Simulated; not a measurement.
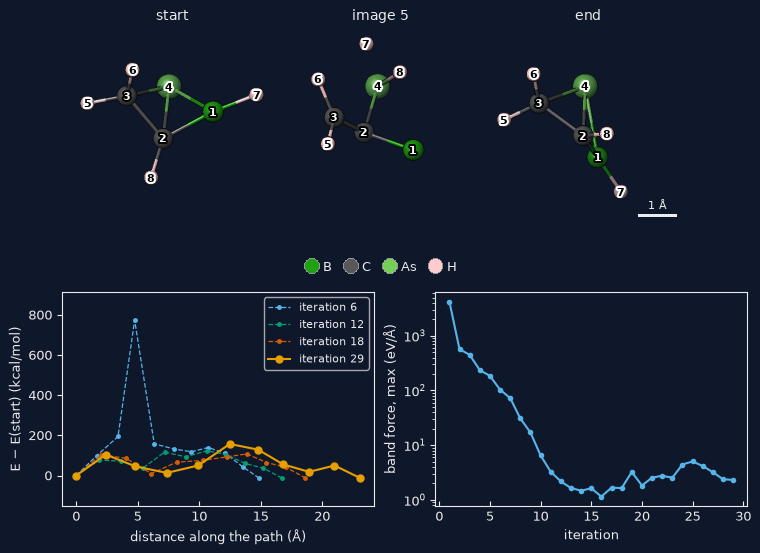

NEB run on C2H4AsB. Images are numbered from 0 (start) to 10 (end). The plot follows the band through its iterations. A ball-and-stick model, seen face on.

Level of theory: RKS PBE0-D4/def2-SVP. Settings: 9 movable images; climbing image; force threshold 0.05 eV/Å; iteration limit 29; starting path through a guess of the saddle point.

Did the band converge, and can the barrier be trusted?

The result isn't final. The band hadn't converged when the run stopped after 29 iterations. The largest component of the band force went from 4200 to 2.3 eV/Å. The barrier read from it is provisional: over the last two iterations the highest image moved from 142.9 kcal/mol to 156.9 kcal/mol. The largest force component is 1.50 eV/Å at the start and 0.02 eV/Å at the end; unless such forces sit on atoms held in place, that end is no minimum, and the barrier measured from it can be far off. The first iteration put the highest image at 16124.1 kcal/mol. The energy climbs by 156.9 kcal/mol to image 5 and then falls by 169.0 kcal/mol, so the end point sits at −12.1 kcal/mol. The profile has 3 maxima (images 1, 5, 9) with a dip at image 3, 8 (+13.1 kcal/mol, +18.2 kcal/mol), which on an unconverged band is provisional.

The run took 30 min on 1 thread of Arm Neoverse N1, on a shared host, peak memory 0.23 GiB.
